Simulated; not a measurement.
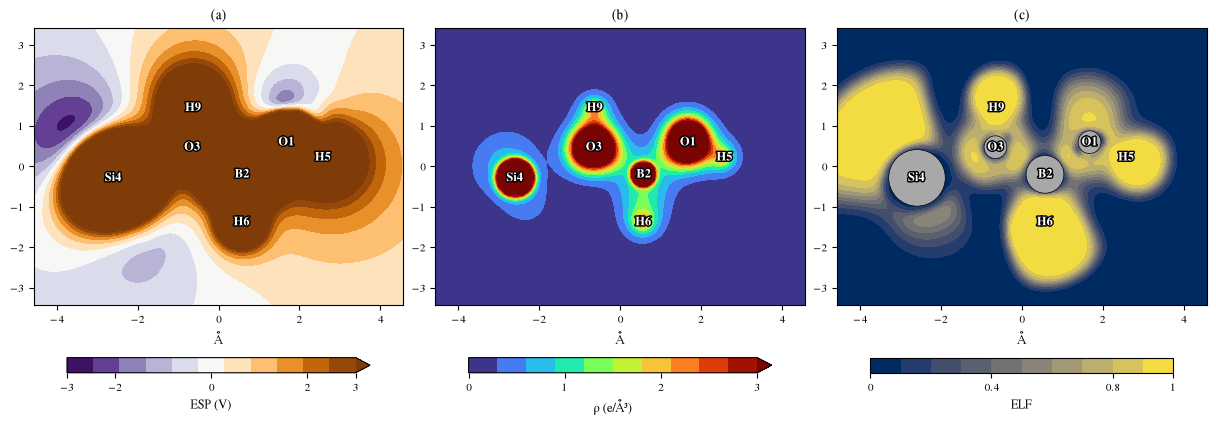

*BH5O2Si. (a) molecular electrostatic potential; (b) total electron density; (c) electron localisation function on the plane of atoms O3, B2 and H6. Grey discs cover the atomic cores in the ELF map.*

These are results of UKS CAM-B3LYP-D4/6-31G, not measurements.

Input

```
crystal:
  periodic: [false, false, false]
  atoms:
    - { symbol: O, position_ang: [-1.8729, -0.2043, 1.0151] }
    - { symbol: B, position_ang: [-1.238, 0.3639, -0.1749] }
    - { symbol: O, position_ang: [-0.4398, -0.5136, -1.0114] }
    - { symbol: Si, position_ang: [1.2716, -0.3306, -0.4045] }
    - { symbol: H, position_ang: [-1.2941, -0.0025, 1.7361] }
    - { symbol: H, position_ang: [-1.4122, 1.5036, -0.5064] }
    - { symbol: H, position_ang: [1.6626, 1.0615, -0.5134] }
    - { symbol: H, position_ang: [1.3063, -0.7571, 0.9977] }
    - { symbol: H, position_ang: [-0.28678, -1.17118, -1.73546] }
magnetization:
  spin_polarized: true
basis:
  gaussian: { orbitals: "6-31G" }
hamiltonian:
  xc: cam_b3lyp
  dispersion: d4
relax:
  f_tol: 0.02
  max_steps: 50
output:
  orbitals: {}
```

Run with:

```sh
dft run input.yaml --threads 1 --pin off --max-ram 2048MiB --backend cpu --events-out ev --progress --plain --runs-dir out
```

The fields are those of the relaxed geometry.

What do the fields say about this system?

Answer. The plane passes through O, B, Si and H nuclei.
B–O (1.36 Å): the density is about 1.9 e/Å³ at the midpoint; the ELF peaks at about 0.90 between the atoms; a polar covalent bond.
O–H (0.97 Å): ρ at the midpoint is about 3.5 e/Å³; the ELF climbs to about 1 towards the hydrogen, as it does in any bond to H; an ordinary covalent bond to hydrogen.
B–H (1.18 Å): ρ at the midpoint is about 1.3 e/Å³; the ELF climbs to about 1 towards the hydrogen: a covalent bond by its length.
The ELF also peaks beside O1, away from the bonds: lone-pair regions.
Outside the dense part of the molecule the potential is most negative (−2.5 V) near Si4.

Time and hardware: the CAM-B3LYP-D4/6-31G relaxation behind this (9 atoms in its input) needed 61 s (wall time) on one thread of Arm Neoverse V2, with a peak memory of 0.16 GiB. The host was shared, and the program was a development build.
